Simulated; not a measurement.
**SrRe: a trial structure relaxed**

Aim: relax a trial structure of SrRe and see where it ends.

Program: an electronic-structure code. Level of theory: DFT PBE, scalar-relativistic, plane waves, PAW. These are calculated values, not measurements.

1 further run of the same task is left out (it didn't finish).

**1. The starting structure**

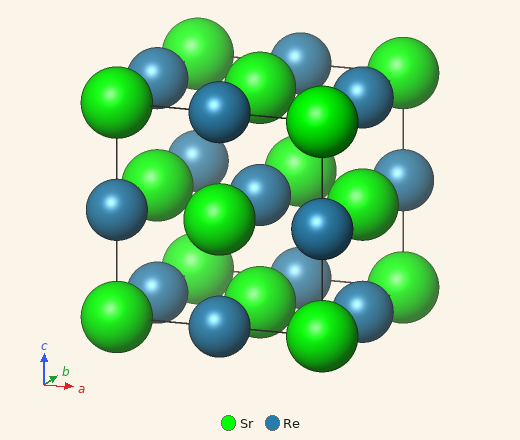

Start, viewed slightly off an axis; strontium green, rhenium blue. Atoms on the faces are drawn again on the opposite ones. The cell drawn here is the conventional one.

Coordinates:

```
CELL_PARAMETERS angstrom
0.00000 2.85205 2.85205
2.85205 0.00000 2.85205
2.85205 2.85205 0.00000
ATOMIC_POSITIONS crystal
Sr 0.00000 0.00000 0.00000
Re 0.50000 0.50000 0.50000
```

The cell is invented: species swapped into a database cell of RbCl (Fm-3m, No. 225), with Sr on the Rb sites and Re on the Cl sites. The dimensions are guesses.

**2. The guess as it stands, on a coarse mesh**

The input, input.yaml:

```yaml
crystal:
  lattice:
    - [0.0, 2.85204711, 2.85204711]
    - [2.85204711, 0.0, 2.85204711]
    - [2.85204711, 2.85204711, 0.0]
  atoms:
    - { symbol: Sr, position: [0.0, 0.0, 0.0] }
    - { symbol: Re, position: [0.5, 0.5, 0.5] }
basis:
  ecutwfc: 420
kpoints:
  mp_grid: { grid: [6, 6, 6] }
hamiltonian:
  xc: pbe
scf:
  occupations: { method: gaussian, width: 0.1 }
  lower_state_search: "off"
output:
  forces: true
  stress: true
  eigenvalues: true
```

The run is started by

```console
$ dft run input.yaml --threads 1 --pin off --max-ram 2048MiB --backend cpu --events-out ev --progress --plain --runs-dir out
```

Standard output, shortened:

```text
[...]
SCF converged after 6 iterations
Free energy (F): -14406.665579 eV
[...]
E sigma→0 (E₀):  -14406.657627 eV
Entropy (-TS):   -0.015904 eV (-7.952 meV/atom)
Fermi energy:    12.879316 eV
[...]
--- Forces (eV/Å), atoms counted from 1 ---
  atom   1  Sr    -0.00000000     0.00000000    -0.00000000
  atom   2  Re     0.00000000    -0.00000000     0.00000000
[...]
--- Stress (GPa, compression-positive) ---
       12.569568      -0.000000      -0.000000
       -0.000000      12.569568      -0.000000
        0.000000       0.000000      12.569568
  P = ⅓ Tr σ = 12.5696 GPa (125.696 kbar)
--- Band table (eV; the first three rows and the last of 16) ---
  k-point 0: bands = ["-66.1169", "-28.0837", "-28.0837", "-28.0837", "-20.4764", "-2.5389", "-2.5389", "-2.5389", "8.0763", "11.2652", "11.2652", "11.2969", "11.2969", "11.2969", "20.5055", "20.5654", "20.5654"]
[...]
```

Run time: 0.86 s. Hardware: 1 thread of Arm Neoverse V2, shared host; peak memory 0.28 GiB.

Read-out: pressure 12.6 GPa, largest force 0.00 eV/Å, gap on this mesh none (metal). A cheap, loose relaxation comes first.

**3. A loose first relaxation**

Changes to input.yaml since step 2:

```diff
@@ -21 +21,6 @@
   eigenvalues: true
+relax:
+  adjacent_minimum: "off"
+  f_tol: 0.04
+  max_steps: 70
+  cell: { stress_tol: 0.4 }
```

The run is started by

```console
$ dft run input.yaml --threads 1 --pin off --max-ram 2048MiB --backend cpu --events-out ev --progress --plain --runs-dir out
```

Standard output:

```text
Warning: RAYON_NUM_THREADS=1 ignored (pool sized by the plan → 1); use --threads N
Engine: dft, aarch64-unknown-linux-gnu
Pseudopotentials: kind: paw
Pseudopotential: Sr, paw, valence charge 10, recommended cutoff 420 eV (normal), Sr.paw
Pseudopotential: Re, paw, valence charge 15, recommended cutoff 420 eV (normal), Re.paw
Functional definition: PBE
  parameter kappa = 0.804
  parameter beta = 0.06672455060314922
  exchange = pbe_x(kappa = kappa, mu = beta*pi^2/3)
  correlation = pbe_c(beta = beta)
Crystal: 2 atoms, lattice volume = 46.398 Å³
Basis set: ecut = 420 eV, 893 PW (Γ), exchange–correlation on 54×54×54 points (8 copies of the dense FFT grid, shifted against one another)
Bands: 17, of which v1, the nominal top of the filled ones, is band 13 counted from 1 (12 counted from 0)
Symmetry: 48 space group operations
Space group: Fm-3m (ITA 225), of the structure as read, at distance tolerance 3.6e-5 Å
k-points: 16 of 216
Non-local potential: Sr, projectors of the file, l = 0: 3, l = 1: 2, l = 2: 2
Non-local potential: Re, projectors of the file, l = 0: 3, l = 1: 2, l = 2: 2, l = 3: 1
PAW form: soft (Blöchl's): semilocal exchange-correlation on the pseudo side does not see the compensation charge
PAW one-centre angular grid: Sr, 110 points (default); XC on 64 Gauss nodes
PAW one-centre angular grid: Re, 590 points (default); XC on 64 Gauss nodes
Initial density: superposition of atomic densities (neutral atoms: chi_scale 0, normalization atom), corrected by the library's trained network
Initial wavefunctions: pseudopotential atomic-orbital guess
Functional: x = pbe(κ = 0.804, μ = 0.2195149727645171), c = pbe(β = 0.06672455060314922)
SCF iter   1: F=—  HF=-14406.665761 eV  |F-HF|=—  |Δ(HF+E_count)|=         —  Δρ=4.91e-3  dr2=6.06e-3  ethr=1.77e-3  ⟨swp⟩=6.0  Hψ=1630  notcnv=0
preconditioner: auto → none  [insulator: Δε(μ)=0.141 eV  Ē_g=9.766 eV  σ=0.100 eV  W_gap=0.67  n_scr=14 (ndim 8)  ℏωp=21.1 eV  f_vac=0.000  D(μ)=3.09/eV (n_scr^D=26)  ε∞_Penn≈5.7]
SCF iter   2: F=—  HF=-14406.665556 eV  |F-HF|=—  |Δ(HF+E_count)|=   2.05e-4  Δρ=1.84e-3  dr2=6.93e-4  ethr=2.42e-5  ⟨swp⟩=2.4  Hψ=534  notcnv=0
SCF iter   3: F=—  HF=-14406.665569 eV  |F-HF|=—  |Δ(HF+E_count)|=   1.31e-5  Δρ=2.48e-4  dr2=1.79e-5  ethr=2.77e-6  ⟨swp⟩=2.1  Hψ=375  notcnv=0
SCF iter   4: F=—  HF=-14406.665579 eV  |F-HF|=—  |Δ(HF+E_count)|=   9.78e-6  Δρ=3.39e-5  dr2=3.20e-7  ethr=7.17e-8  ⟨swp⟩=2.2  Hψ=378  notcnv=0
iter 5 did not close the SCF: its close was put off for the readings that it lacked (scf_convergence_deferred on its scf_iter line)
SCF iter   5: F=-14406.665579 eV  HF=-14406.665579 eV  |F-HF|=3.46e-10  |Δ(HF+E_count)|=   3.39e-7  Δρ=9.96e-6  dr2=3.79e-8  ethr=1.28e-9  ⟨swp⟩=2.4  Hψ=475  notcnv=0
SCF iter   6: F=-14406.665579 eV  HF=-14406.665579 eV  |F-HF|=2.00e-11  |Δ(HF+E_count)|=   1.62e-8  Δρ=9.76e-7  dr2=2.96e-10  ethr=1.51e-10  ⟨swp⟩=3.9  Hψ=1125  notcnv=0
SCF 1 converged in 6 iterations: F = -14406.665579 eV  dr2 = 2.96e-10
relax step   1: F+E_penalty+E_count = -14406.66557945 eV  Δ(F+E_penalty+E_count) = +0.000e0 eV  max|allowed force component| = 2.017e-28 eV/Å  Δτ_max = 0.0000 Å  P = +12.570 GPa  Ω = 46.398 Å³  (6 SCF iters, dr2 threshold 1.00e-7 eV, accepted)
Crystal: 2 atoms, lattice volume = 53.520 Å³
Basis set: ecut = 420 eV, 1037 PW (Γ), exchange–correlation on 54×54×54 points (8 copies of the dense FFT grid, shifted against one another)
Initial density: handed on by an earlier stage of this run
Initial wavefunctions: those handed on with the density
iter 1 solved again at ethr=1.45e-4 eV; its pass at ethr=3.10e-3 eV (dr2=3.62e-2 eV) is discarded
SCF iter   1: F=—  HF=-14407.011319 eV  |F-HF|=—  |Δ(HF+E_count)|=         —  Δρ=8.31e-3  dr2=3.87e-2  ethr=1.45e-4  ⟨swp⟩=1.0  Hψ=1716  notcnv=0
preconditioner: auto → none  [insulator: Δε(μ)=0.133 eV  Ē_g=9.380 eV  σ=0.100 eV  W_gap=0.63  n_scr=14 (ndim 8)  ℏωp=19.7 eV  f_vac=0.000  D(μ)=2.93/eV (n_scr^D=26)  ε∞_Penn≈5.4]
SCF iter   2: F=—  HF=-14407.002714 eV  |F-HF|=—  |Δ(HF+E_count)|=   8.61e-3  Δρ=2.89e-3  dr2=2.31e-3  ethr=1.45e-4  ⟨swp⟩=2.1  Hψ=354  notcnv=0
SCF iter   3: F=—  HF=-14407.002448 eV  |F-HF|=—  |Δ(HF+E_count)|=   2.66e-4  Δρ=7.07e-4  dr2=8.82e-5  ethr=9.22e-6  ⟨swp⟩=2.6  Hψ=403  notcnv=0
SCF iter   4: F=—  HF=-14407.002472 eV  |F-HF|=—  |Δ(HF+E_count)|=   2.38e-5  Δρ=7.60e-5  dr2=2.11e-6  ethr=3.53e-7  ⟨swp⟩=2.1  Hψ=369  notcnv=0
iter 5 did not close the SCF: its close was put off for the readings that it lacked (scf_convergence_deferred on its scf_iter line)
SCF iter   5: F=-14407.002472 eV  HF=-14407.002472 eV  |F-HF|=6.29e-9  |Δ(HF+E_count)|=   1.06e-7  Δρ=1.12e-5  dr2=2.85e-8  ethr=8.42e-9  ⟨swp⟩=2.3  Hψ=407  notcnv=0
SCF iter   6: F=-14407.002472 eV  HF=-14407.002472 eV  |F-HF|=2.42e-10  |Δ(HF+E_count)|=   1.40e-8  Δρ=1.75e-6  dr2=5.17e-10  ethr=1.14e-10  ⟨swp⟩=2.5  Hψ=1046  notcnv=0
SCF 2 converged in 6 iterations: F = -14407.002472 eV  dr2 = 5.17e-10
relax step   2: F+E_penalty+E_count = -14407.00247205 eV  Δ(F+E_penalty+E_count) = -3.369e-1 eV  max|allowed force component| = 1.321e-29 eV/Å  Δτ_max = 0.0000 Å  P = +3.577 GPa  Ω = 53.520 Å³  energy of the carried Pulay correction = -1.722e-3 eV  (6 SCF iters, dr2 threshold 2.00e-7 eV, accepted)
Crystal: 2 atoms, lattice volume = 56.993 Å³
Basis set: ecut = 420 eV, 1139 PW (Γ), exchange–correlation on 54×54×54 points (8 copies of the dense FFT grid, shifted against one another)
iter 1 solved again at ethr=4.71e-5 eV; its pass at ethr=3.10e-3 eV (dr2=1.18e-2 eV) is discarded
SCF iter   1: F=—  HF=-14407.050349 eV  |F-HF|=—  |Δ(HF+E_count)|=         —  Δρ=3.73e-3  dr2=1.22e-2  ethr=4.71e-5  ⟨swp⟩=1.0  Hψ=1673  notcnv=0
preconditioner: auto → none  [insulator: Δε(μ)=0.118 eV  Ē_g=9.247 eV  σ=0.100 eV  W_gap=0.56  n_scr=14 (ndim 8)  ℏωp=19.0 eV  f_vac=0.000  D(μ)=3.52/eV (n_scr^D=26)  ε∞_Penn≈5.2]
SCF iter   2: F=—  HF=-14407.047814 eV  |F-HF|=—  |Δ(HF+E_count)|=   2.54e-3  Δρ=1.17e-3  dr2=4.97e-4  ethr=4.71e-5  ⟨swp⟩=2.1  Hψ=335  notcnv=0
SCF iter   3: F=—  HF=-14407.047752 eV  |F-HF|=—  |Δ(HF+E_count)|=   6.17e-5  Δρ=3.41e-4  dr2=2.41e-5  ethr=1.99e-6  ⟨swp⟩=2.2  Hψ=335  notcnv=0
SCF iter   4: F=—  HF=-14407.047773 eV  |F-HF|=—  |Δ(HF+E_count)|=   2.04e-5  Δρ=3.22e-5  dr2=2.61e-7  ethr=9.63e-8  ⟨swp⟩=2.1  Hψ=374  notcnv=0
iter 5 did not close the SCF: its close was put off for the readings that it lacked (scf_convergence_deferred on its scf_iter line)
SCF iter   5: F=-14407.047773 eV  HF=-14407.047773 eV  |F-HF|=2.57e-9  |Δ(HF+E_count)|=   6.29e-8  Δρ=3.76e-6  dr2=5.89e-9  ethr=1.04e-9  ⟨swp⟩=2.4  Hψ=442  notcnv=0
SCF iter   6: F=-14407.047773 eV  HF=-14407.047773 eV  |F-HF|=3.64e-12  |Δ(HF+E_count)|=  1.51e-10  Δρ=4.63e-7  dr2=5.56e-11  ethr=2.36e-11  ⟨swp⟩=2.1  Hψ=937  notcnv=0
SCF 3 converged in 6 iterations: F = -14407.047773 eV  dr2 = 5.56e-11
relax step   3: F+E_penalty+E_count = -14407.04777273 eV  Δ(F+E_penalty+E_count) = -4.530e-2 eV  max|allowed force component| = 1.946e-29 eV/Å  Δτ_max = 0.0000 Å  P = +0.803 GPa  Ω = 56.993 Å³  energy of the carried Pulay correction = -2.476e-3 eV  (6 SCF iters, dr2 threshold 2.00e-7 eV, accepted)
Crystal: 2 atoms, lattice volume = 58.083 Å³
iter 1 solved again at ethr=4.64e-6 eV; its pass at ethr=3.10e-3 eV (dr2=1.16e-3 eV) is discarded
SCF iter   1: F=—  HF=-14407.050761 eV  |F-HF|=—  |Δ(HF+E_count)|=         —  Δρ=1.18e-3  dr2=1.28e-3  ethr=4.64e-6  ⟨swp⟩=1.4  Hψ=1652  notcnv=0
preconditioner: auto → Kerker (q_TF=auto, 2.371 Å⁻¹)  [metal: Δε(μ)=0.101 eV  Ē_g=9.222 eV  σ=0.100 eV  W_gap=0.46  n_scr=14 (ndim 8)  ℏωp=18.9 eV  f_vac=0.000  D(μ)=3.79/eV (n_scr^D=50)]
SCF iter   2: F=—  HF=-14407.050496 eV  |F-HF|=—  |Δ(HF+E_count)|=   2.65e-4  Δρ=4.06e-4  dr2=6.52e-5  ethr=4.64e-6  ⟨swp⟩=2.0  Hψ=331  notcnv=0
SCF iter   3: F=—  HF=-14407.050509 eV  |F-HF|=—  |Δ(HF+E_count)|=   1.35e-5  Δρ=1.91e-4  dr2=1.49e-5  ethr=2.61e-7  ⟨swp⟩=1.9  Hψ=301  notcnv=0
SCF iter   4: F=—  HF=-14407.050509 eV  |F-HF|=—  |Δ(HF+E_count)|=   3.77e-7  Δρ=3.14e-5  dr2=1.08e-6  ethr=5.98e-8  ⟨swp⟩=1.7  Hψ=334  notcnv=0
SCF iter   5: F=-14407.050509 eV  HF=-14407.050509 eV  |F-HF|=5.17e-9  |Δ(HF+E_count)|=   7.18e-8  Δρ=7.13e-6  dr2=3.98e-8  ethr=8.00e-10  ⟨swp⟩=6.1  Hψ=1210  notcnv=0
SCF 4 converged in 5 iterations: F = -14407.050509 eV  dr2 = 3.98e-8
relax step   4: F+E_penalty+E_count = -14407.05050863 eV  Δ(F+E_penalty+E_count) = -2.736e-3 eV  max|allowed force component| = 1.662e-29 eV/Å  Δτ_max = 0.0000 Å  P = +0.078 GPa  Ω = 58.083 Å³  energy of the carried Pulay correction = -2.702e-3 eV  (5 SCF iters, dr2 threshold 2.00e-7 eV, accepted)
Basis set: ecut = 420 eV, 1139 PW (Γ), exchange–correlation on 60×60×60 points (8 copies of the dense FFT grid, shifted against one another)
Initial wavefunctions: pseudopotential atomic-orbital guess (no wavefunctions were taken with the density)
iter 1 solved again at ethr=2.87e-7 eV; its pass at ethr=3.10e-3 eV (dr2=7.18e-5 eV) is discarded
SCF iter   1: F=—  HF=-14407.053966 eV  |F-HF|=—  |Δ(HF+E_count)|=         —  Δρ=3.12e-4  dr2=5.60e-6  ethr=2.87e-7  ⟨swp⟩=4.0  Hψ=2397  notcnv=0
preconditioner: auto → Kerker (q_TF=auto, 2.371 Å⁻¹)  [metal: Δε(μ)=0.100 eV  Ē_g=9.227 eV  σ=0.100 eV  W_gap=0.46  n_scr=14 (ndim 8)  ℏωp=18.9 eV  f_vac=0.000  D(μ)=3.78/eV (n_scr^D=50)]
SCF iter   2: F=—  HF=-14407.053988 eV  |F-HF|=—  |Δ(HF+E_count)|=   2.21e-5  Δρ=1.62e-4  dr2=1.49e-6  ethr=2.24e-8  ⟨swp⟩=2.4  Hψ=440  notcnv=0
SCF iter   3: F=—  HF=-14407.053995 eV  |F-HF|=—  |Δ(HF+E_count)|=   6.75e-6  Δρ=5.98e-6  dr2=5.57e-9  ethr=5.95e-9  ⟨swp⟩=2.0  Hψ=478  notcnv=0
SCF iter   4: F=-14407.053995 eV  HF=-14407.053995 eV  |F-HF|=2.58e-10  |Δ(HF+E_count)|=   1.09e-8  Δρ=1.44e-6  dr2=9.33e-10  ethr=5.12e-12  ⟨swp⟩=6.9  Hψ=1302  notcnv=0
SCF 5 converged in 4 iterations: F = -14407.053995 eV  dr2 = 9.33e-10
relax step   5: F+E_penalty+E_count = -14407.05399456 eV  Δ(F+E_penalty+E_count) = -3.486e-3 eV  max|allowed force component| = 9.072e-30 eV/Å  Δτ_max = 0.0000 Å  P = +0.146 GPa  Ω = 58.083 Å³  stress off target by 1.46e-1 GPa  SCF on the basis re-selected at this cell (its energy is not comparable with the rows above)  (4 SCF iters)
basis re-selected at this cell: Δ(F+E_penalty+E_count) = -3.486e-3 eV, ΔP = +0.067 GPa vs the last step (what re-selecting the basis moved, of the pressure what is left beyond the Pulay correction that the steps carried, after the strain that the cell walked since its last selection, with what the two solves' SCF thresholds leave and, on support functions, any second-order correction that the steps lacked; it is no measure of the basis error at this ecutwfc). The dense FFT grid was sized anew with the basis: this SCF ran on 30×30×30 points, the steps before it on 27×27×27, so part of this shift can come from that change (see relax.cell in the input reference). This SCF's stress stands 1.46e-1 GPa from its target on what of the cell is left free (relax.cell.stress_tol is 4.00e-1 GPa) and its largest allowed force component is 9.07e-30 eV/Å (relax.f_tol is 4.00e-2 eV/Å): within both
SCF converged after 4 iterations
Free energy (F): -14407.053995 eV
Harris-Foulkes:  -14407.053995 eV  (|F-HF|=2.58e-10)
Internal energy: -14407.035087 eV  (E = F + TS)
E sigma→0 (E₀):  -14407.044541 eV
Entropy (-TS):   -0.018907 eV (-9.454 meV/atom)
Fermi energy:    9.632746 eV
--- Per-component energies (eV) ---
  E_band       = -333.496256
  E_kinetic    = 781.317343
  E_local      = -2055.753586  (includes V_loc(G=0)·N_el)
  E_nonlocal   = 259.337534
  E_hartree    = 663.226418
  E_xc         = -571.478396
  E_vxc        = -458.723481  (∫ρ·V_xc dr)
  E_paw        = -11355.677798  (= ΣΔE_a)
  E_vpaw       = -186.127905  (= ΣTr[D̂ρ^β])
  E_aug_tail   = -0.000076  (compensation charges beyond the density's cutoff)
  E_ewald      = -2128.006525
  E_smearing   = -0.018907  (= −TS)
  E_closure    = 0.000000  (closes the sum)
  Σ components = -14407.053995   (vs F -14407.053995, Δ=0.00e0)
--- Forces (eV/Å), atoms counted from 1 ---
  atom   1  Sr     0.00000000     0.00000000    -0.00000000
  atom   2  Re     0.00000000     0.00000000    -0.00000000
  max |Σ_I F_I| component: 1.97e-29 eV/Å
--- Stress (GPa, compression-positive) ---
        0.145642      -0.000000      -0.000000
       -0.000000       0.145642      -0.000000
       -0.000000      -0.000000       0.145642
  P = ⅓ Tr σ = 0.1456 GPa (1.456 kbar)
--- Band table (eV; the first three rows and the last of 16) ---
  k-point 0: bands = ["-69.3480", "-31.2701", "-31.2701", "-31.2701", "-24.0263", "-6.0881", "-6.0881", "-6.0881", "5.2194", "8.6016", "8.6016", "8.6712", "8.6712", "8.6712", "16.2152", "16.2152", "16.2152"]
  k-point 1: bands = ["-69.3480", "-31.2720", "-31.2703", "-31.2703", "-24.0208", "-6.1592", "-6.1061", "-6.1061", "5.7053", "8.6615", "8.8172", "8.8172", "8.8866", "8.8866", "14.5579", "15.3965", "15.3965"]
  k-point 2: bands = ["-69.3480", "-31.2759", "-31.2707", "-31.2707", "-24.0098", "-6.2958", "-6.1418", "-6.1418", "6.9838", "8.7447", "9.2469", "9.2469", "9.5214", "9.5214", "12.0112", "13.5824", "13.5824"]
  k-point 15: bands = ["-69.3480", "-31.2748", "-31.2732", "-31.2728", "-24.0062", "-6.2572", "-6.2010", "-6.1966", "8.1775", "8.1876", "8.9845", "9.2678", "9.4959", "10.1694", "11.9539", "13.0998", "13.3993"]
--- Relaxed structure (4 steps of the walk, 4 accepted, 1 SCFs on fresh bases) ---
  F+E_penalty+E_count = -14407.05399456 eV   max|allowed force component| = 9.072e-30 eV/Å   (the final SCF, on the basis selected at the relaxed cell)
  cell:  # Å, volume = 58.0833 Å³
    - [-3.184607520559744e-34, 3.0737871445346507, 3.0737871445346507]
    - [3.0737871445346507, 6.432907191530682e-34, 3.0737871445346507]
    - [3.0737871445346507, 3.0737871445346507, 5.5412170857739545e-34]
  atoms:
    - { symbol: Sr, position: [-2.5210447730108132e-33, 1.7107089531145372e-33, 1.710708953114481e-33] }
    - { symbol: Re, position: [0.5, 0.5, 0.5] }
```

Run time: 4.4 s. Hardware: 1 thread of Arm Neoverse V2, shared host; peak memory 0.3 GiB.

Step by step:

| step | E - E(step 1) (eV/cell) | largest force component (eV/Å) | pressure (GPa) | volume (Å³) |
| --- | --- | --- | --- | --- |
| 1 | 0.0000 | 0.0000 | 12.57 | 46.40 |
| 2 | -0.3369 | 0.0000 | 3.58 | 53.52 |
| 3 | -0.3822 | 0.0000 | 0.80 | 56.99 |
| 4 | -0.3849 | 0.0000 | 0.08 | 58.08 |
| 5 | -0.3884 | 0.0000 | 0.15 | 58.08 |

Step 1 is the start. Step 5 repeats the geometry before it on a plane-wave basis chosen anew for that cell, so its energy need not be comparable with the rows above.

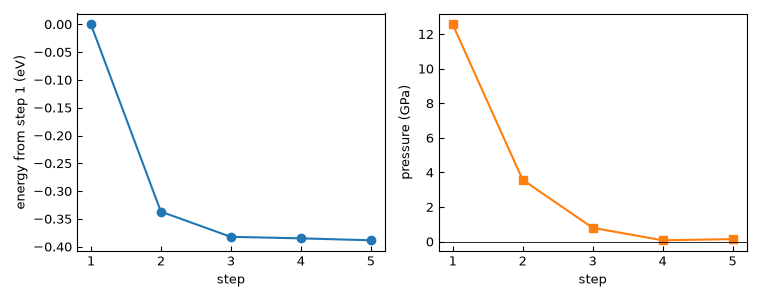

Energy and pressure along the relaxation.

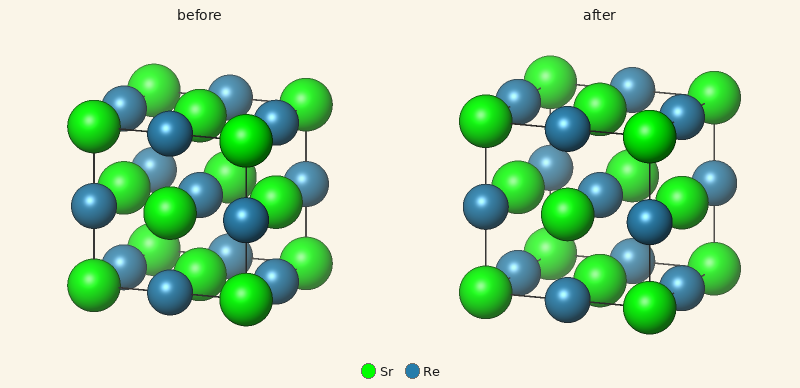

Before and after, at one scale.

Lengths and angles in the start's conventional setting:

|  | before | after | change |
| --- | --- | --- | --- |
| a (Å) | 5.704 | 6.148 | +7.8 % |
| b (Å) | 5.704 | 6.148 | +7.8 % |
| c (Å) | 5.704 | 6.148 | +7.8 % |
| volume (Å³/atom) | 23.20 | 29.04 | +25.2 % |
| shortest distance (Å) | 2.852 | 3.074 | +7.8 % |
| space group (0.01 Å) | Fm-3m | Fm-3m | same |

The run keeps the 48 symmetry operations of the start, so it could not have lowered the symmetry.

**4. Spin check on a coarse mesh**

The input, input.yaml:

```yaml
crystal:
  lattice:
    - [0.0, 3.0737871445, 3.0737871445]
    - [3.0737871445, 0.0, 3.0737871445]
    - [3.0737871445, 3.0737871445, 0.0]
  atoms:
    - { symbol: Sr, position: [0.0, 0.0, 0.0] }
    - { symbol: Re, position: [0.5, 0.5, 0.5], spin: 1.0 }
basis:
  ecutwfc: 420
kpoints:
  mp_grid: { grid: [6, 6, 6] }
hamiltonian:
  xc: pbe
scf:
  occupations: { method: gaussian, width: 0.1 }
  lower_state_search: "off"
output:
  forces: true
  stress: true
  eigenvalues: true
  populations: true
magnetization:
  spin_polarized: true
```

The run is started by

```console
$ dft run input.yaml --threads 1 --pin off --max-ram 2048MiB --backend cpu --events-out ev --progress --plain --runs-dir out
```

Standard output, shortened:

```text
[...]
SCF converged after 12 iterations
Magnetization: 3.0370 μB (14.0185 up, 10.9815 down)
Absolute magnetization: 3.2214 μB (∫|ρ↑−ρ↓|, with the PAW one-centre terms)
Spin contamination: 0.0773 ħ² per cell (⟨S²⟩ above its minimum at these occupations)
Per-site moments (μB) at R_I (Å): [(0.026727439403917946, 1.26793719710625), (2.68112248572954, 1.26793719710625)]
Free energy (F): -14407.521607 eV
[...]
  P = ⅓ Tr σ = 3.3755 GPa (33.755 kbar)
--- Band table (eV; the first three rows and the last of 32) ---
  k-point 0 ↑: bands = ["-69.6545", "-31.7771", "-31.7771", "-31.7771", "-24.2062", "-6.2515", "-6.2515", "-6.2515", "4.9665", "7.9483", "7.9483", "8.1453", "8.1453", "8.1453", "16.0267", "16.0267", "16.0267"]
[...]
--- Löwdin populations: 2 sites ---
  site symbol       q [e]    m [muB]
     0     Sr      8.7314    -0.0852
     1     Re     15.7423     3.2263
  spilling = 0.021051 (of n_electrons = 25.000000)
```

It took 2.6 s on 1 thread of Arm Neoverse V2, shared host; peak memory 0.3 GiB.

Site by site:

```csv
atom,moment in the atom's sphere (μB),Löwdin electrons
Sr1,0.03,8.73
Re2,2.68,15.74
```

The Löwdin counts miss 0.53 of the 25 electrons, which the atomic orbitals do not span, so they are no charges.

The same cell is solved with trial moments on Re. The largest site moment that stays is 2.68 μB and the cell's total 3.04 μB. The workflow keeps spin only above 0.25 μB on a site, so spin is kept from here on.

[end of part 1 of 3]
